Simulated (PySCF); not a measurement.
# Run report: C4H5F3, spin–spin coupling calculation

The run: spin–spin coupling calculation of C4H5F3. Method and program: revPBE/cc-pVDZ indirect spin-spin coupling, non-relativistic, gas phase (PySCF 2.14.0).

The geometry comes from this level: GFN2-xTB. It belongs to a series of runs on one base structure; here: revPBE/cc-pVDZ; level_shift 0.3. Figures and captions count atoms from 1; the log counts them from 0 in places.

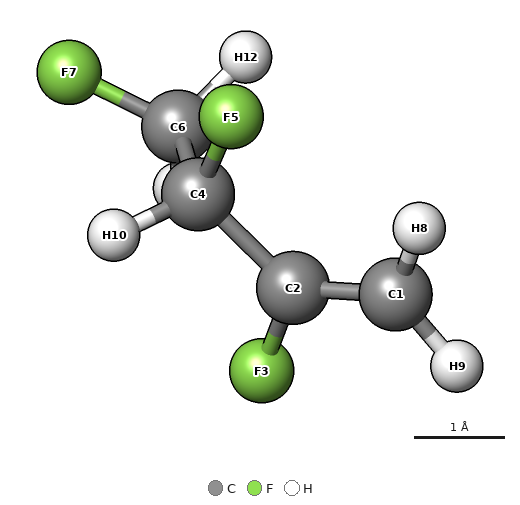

*The structure (ball-and-stick view, seen at a tilt; atoms are numbered from 1 in the order of the input).*

### The input
```
{"job": {"kind": "j", "xc": "revPBE", "basis": "cc-pVDZ", "scf": {"level_shift": 0.3}}, "charge": 0, "multiplicity": 1}
C      1.949491    -0.228348    -0.525792
C      0.809617    -0.555440     0.046116
F      0.477988    -1.850653     0.251362
C     -0.265447     0.373542     0.545455
F      0.153395     1.671205     0.383302
C     -1.581574     0.149360    -0.204603
F     -2.635316     0.637609     0.517196
H      2.202062     0.803485    -0.678760
H      2.650142    -0.980355    -0.838657
H     -0.432647     0.224645     1.622185
H     -1.759101    -0.921154    -0.347230
H     -1.567411     0.675418    -1.164213
```

The first line tells a small driver script what to run in PySCF; the rest is the geometry in Å.

Machine: 1 CPU thread, shared host.

Run as:
```bash
OMP_NUM_THREADS=1 python <driver script> task.json out
```

### The program's output
```
final grid: 106504 points
cycle   1  E = -454.6172821780  dE =  8.604e-01  |g| = 9.587e-01  |ddm| = 6.178e+00
cycle   2  E = -454.5573018033  dE =  5.998e-02  |g| = 1.212e+00  |ddm| = 2.602e+00
cycle   3  E = -454.7729202318  dE = -2.156e-01  |g| = 3.100e-01  |ddm| = 1.036e+00
cycle   4  E = -454.7906932741  dE = -1.777e-02  |g| = 7.339e-02  |ddm| = 3.483e-01
cycle   5  E = -454.7917360228  dE = -1.043e-03  |g| = 7.234e-03  |ddm| = 1.152e-01
cycle   6  E = -454.7917593507  dE = -2.333e-05  |g| = 3.700e-03  |ddm| = 2.745e-02
cycle   7  E = -454.7917633122  dE = -3.962e-06  |g| = 1.080e-03  |ddm| = 8.522e-03
cycle   8  E = -454.7917636974  dE = -3.853e-07  |g| = 5.650e-04  |ddm| = 2.907e-03
cycle   9  E = -454.7917637889  dE = -9.143e-08  |g| = 1.608e-04  |ddm| = 1.209e-03
cycle  10  E = -454.7917638004  dE = -1.151e-08  |g| = 5.562e-05  |ddm| = 4.506e-04
cycle  11  E = -454.7917638022  dE = -1.870e-09  |g| = 2.394e-05  |ddm| = 1.740e-04
cycle  12  E = -454.7917638026  dE = -3.924e-10  |g| = 1.243e-05  |ddm| = 7.606e-05
level shift removed, Fock matrix diagonalised once more
converged SCF energy = -454.7917638026

Indirect spin-spin couplings (Hz)
  i      j    bonds     total        FC       PSO       DSO        SD
  0 C    1 C    1     95.582   103.028    -7.707     0.261         -
  0 C    2 F    2     12.577    23.460   -18.931    -0.242     8.291
  0 C    3 C    2      2.330     2.528    -0.190    -0.007         -
  0 C    4 F    3      2.089     3.291    -1.198     0.062    -0.067
  0 C    5 C    3      2.388     2.355     0.069    -0.036         -
  0 C    6 F    4      1.728     1.617     0.830    -0.284    -0.435
  0 C    7 H    1    155.459   154.373     0.269     0.817         -
  0 C    8 H    1    158.873   157.709     0.383     0.780         -
  0 C    9 H    3      3.491     3.610     0.247    -0.366         -
  1 C    2 F    1   -252.529  -249.332    -6.840     1.046     2.596
  1 C    3 C    1     68.951    70.006    -1.428     0.373         -
  1 C    4 F    2     25.368    30.234    -4.580     0.188    -0.474
  1 C    5 C    2      0.353     0.308    -0.047     0.092         -
  1 C    6 F    3     11.810    12.358    -0.552    -0.204     0.208
  1 C    7 H    2      8.030     9.611    -1.354    -0.227         -
  1 C    8 H    2     -4.212    -2.586    -1.318    -0.308         -
  1 C    9 H    2     -4.302    -4.352    -0.121     0.171         -
  1 C   10 H    3      0.605     0.495    -0.178     0.288         -
  1 C   11 H    3      0.260     0.172    -0.014     0.102         -
  2 F    3 C    2     21.758    26.613    -4.565     0.150    -0.440
  2 F    4 F    3    -20.238   -13.702   -21.451    -1.367    16.282
  2 F    5 C    3     -1.199    -1.036    -0.120     0.141    -0.184
  2 F    6 F    4      1.042     0.852     1.241    -0.624    -0.426
  2 F    7 H    3     23.515    28.585    -3.721    -2.221     0.872
  2 F    8 H    3      5.902    11.128    -4.246    -0.200    -0.780
  2 F    9 H    3     -2.375    -2.698     0.517     0.146    -0.340
  2 F   10 H    4      3.606     3.573    -1.297     1.513    -0.183
  2 F   11 H    4      2.382     2.486     0.978    -0.706    -0.376
  3 C    4 F    1   -221.035  -259.031    20.396     1.077    16.523
  3 C    5 C    1     53.464    54.523    -1.392     0.333         -
  3 C    6 F    2     24.396    24.390    -1.222     0.127     1.101
  3 C    7 H    3      1.036     1.059    -0.057     0.034         -
  3 C    8 H    3      2.861     3.086     0.186    -0.411         -
  3 C    9 H    1    161.476   160.718    -0.687     1.444         -
  3 C   10 H    2      6.839     6.825    -0.135     0.150         -
  3 C   11 H    2     -1.148    -1.103    -0.151     0.106         -
  4 F    5 C    2     19.582    18.925    -0.499     0.098     1.058
  4 F    6 F    3     -6.893    -1.790    -3.015    -0.291    -1.796
  4 F    7 H    4      5.488     5.715    -1.687     1.350     0.111
  4 F    8 H    4      4.595     4.987     1.001    -1.357    -0.036
  4 F    9 H    2     38.515    33.555     8.763    -0.512    -3.292
  4 F   10 H    3     27.170    28.844     0.440    -1.824    -0.291
  4 F   11 H    3     14.926    14.090     0.858     0.496    -0.518
  5 C    6 F    1   -213.660  -253.301    22.449     0.868    16.324
  5 C    7 H    4     -0.944    -0.936     0.120    -0.128         -
  5 C    8 H    4     -0.841    -0.799     0.204    -0.246         -
  5 C    9 H    2     -2.703    -2.654    -0.132     0.083         -
  5 C   10 H    1    144.816   144.119    -0.497     1.194         -
  5 C   11 H    1    148.817   148.189    -0.560     1.187         -
  6 F    7 H    5     -0.172     0.098     0.820    -0.931    -0.159
  6 F    8 H    5      1.349     1.500     0.949    -1.120     0.020
  6 F    9 H    3     11.277    10.445     0.820     0.551    -0.539
  6 F   10 H    2     43.625    38.270     9.489    -0.897    -3.237
  6 F   11 H    2     44.156    38.197    10.004    -0.947    -3.098
  7 H    8 H    2     -3.852    -3.146     2.650    -3.356         -
  7 H    9 H    4     -2.068    -1.646     0.863    -1.285         -
  7 H   10 H    5     -0.203     0.129     0.756    -1.088         -
  8 H    9 H    4     -2.303    -1.757     1.112    -1.658         -
  8 H   11 H    5     -0.151     0.093     0.574    -0.818         -
  9 H   10 H    3     -0.098    -0.123     0.554    -0.529         -
  9 H   11 H    3      3.964     4.795     1.733    -2.564         -
 10 H   11 H    2     -7.720    -7.352     1.464    -1.831         -
```

### Results in brief

| quantity | value |
| --- | --- |
| outcome | converged |
| total energy | −454.791764 hartree |
| HOMO | −6.33 eV |
| LUMO | −0.69 eV |
| dipole moment | 1.15 D |
| wall time | 17 s |
| peak memory | 0.5 GiB |

### Notes

Settings chosen away from the usual ones: revPBE/cc-pVDZ; level_shift 0.3.

Hardware: one thread of AMD EPYC 7B13. The machine was shared with other jobs.
